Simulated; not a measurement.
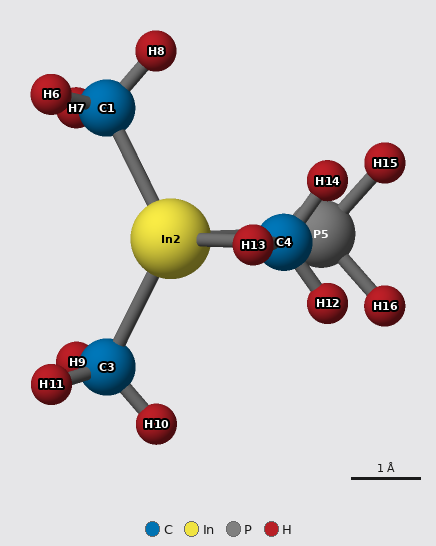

Fig. 1: The structure (ball-and-stick view, seen at a tilt; atoms are numbered from 1 in the order of the input). Sticks mark near contacts. Bond lengths as drawn: C–H 1.10 to 1.11 Å, C–In 2.17 to 2.19 Å, H–P 1.42 Å and In–P 2.93 Å.

## Single-point calculation of C3H11InP

C3H11InP, multiplicity 2, computed with CAM-B3LYP/def2-SVP, UKS, core potentials def2-SVP.

The geometry was optimised with wB97X-V/def2-SVP.

**The input**
```yaml
crystal:
  periodic: [false, false, false]
  atoms:
    - {symbol: C, position_ang: [-0.673289, 1.025850, -2.055415]}
    - {symbol: In, position_ang: [0.419142, -0.027729, -0.504342]}
    - {symbol: C, position_ang: [2.224207, 0.805124, 0.365953]}
    - {symbol: C, position_ang: [-0.039131, -2.142142, -0.149445]}
    - {symbol: P, position_ang: [-1.423048, 0.351827, 1.736362]}
    - {symbol: H, position_ang: [-0.167302, 0.901046, -3.028362]}
    - {symbol: H, position_ang: [-0.722997, 2.106808, -1.845413]}
    - {symbol: H, position_ang: [-1.701234, 0.642729, -2.163677]}
    - {symbol: H, position_ang: [2.123221, 1.889866, 0.533820]}
    - {symbol: H, position_ang: [2.474648, 0.324222, 1.325736]}
    - {symbol: H, position_ang: [3.079490, 0.654262, -0.315186]}
    - {symbol: H, position_ang: [0.269301, -2.484612, 0.851687]}
    - {symbol: H, position_ang: [0.534797, -2.727887, -0.890662]}
    - {symbol: H, position_ang: [-1.105398, -2.379375, -0.295950]}
    - {symbol: H, position_ang: [-2.653917, -0.329572, 1.517717]}
    - {symbol: H, position_ang: [-1.050709, -0.449848, 2.852467]}
basis:
  gaussian: {orbitals: def2-SVP}
magnetization: {spin_polarized: true, initial_magnetization: 1}
hamiltonian: {xc: {name: CAM-B3LYP}}
```

Run as:
```bash
dft run in.yaml --threads 8 --pin off --max-ram 17400MiB --events-out events.jsonl --progress --plain --runs-dir runs
```

**Output**
```
Functional definition: CAM-B3LYP
  name "CAM-B3LYP"
  parameter alpha = 0.19
  parameter beta = 0.46
  parameter omega = 0.33/bohr
  parameter ac = 0.81
  exchange = (1 - alpha - beta)*b88_x + beta*b88_x_sr(omega) + alpha*exact_x + beta*exact_x_lr(omega)
  correlation = (1 - ac)*vwn5_c + ac*lyp_c
1517 factors; integrals over basis functions are off by at most 1.3e-3 eV
470 factors; integrals over basis functions are off by at most 1.4e-5 eV
mean field evaluation 1: about -17732.8082 eV, gradient 4.5e1 eV
mean field evaluation 2: about -17733.0775 eV, gradient 4.3e1 eV
mean field evaluation 4: about -17743.1432 eV, gradient 1.6e0 eV
mean field evaluation 8: about -17743.3229 eV, gradient 1.4e-1 eV
mean field evaluation 16: about -17743.3239 eV, gradient 1.3e-3 eV
mean field -17743.32386707 eV, -652.0551252580 hartree, gradient 3.3e-5 eV, S^2 0.755269; 0 other end points of the search recorded, 0 dependent functions left out
reference -17743.32401398 eV, -652.0551306567 hartree; 33, 32 occupied and 108, 109 virtual orbitals, 1517 factors
Total energy: -17743.32401398 eV, -652.0551306567 hartree
```

**Results in brief**

```json
{"quantity": "outcome", "value": "converged"}
{"quantity": "total energy", "value": "−652.055131 hartree"}
{"quantity": "basis functions", "value": "141"}
{"quantity": "⟨S²⟩", "value": "0.755"}
{"quantity": "SCF solution under orbital rotations", "value": "stable"}
{"quantity": "hardware", "value": "8 threads of AMD EPYC (Zen 5), 32 GiB of memory available, shared host"}
{"quantity": "wall time", "value": "1.3 s (CPU time 8.7 s)"}
{"quantity": "peak memory", "value": "0.71 GiB"}
```
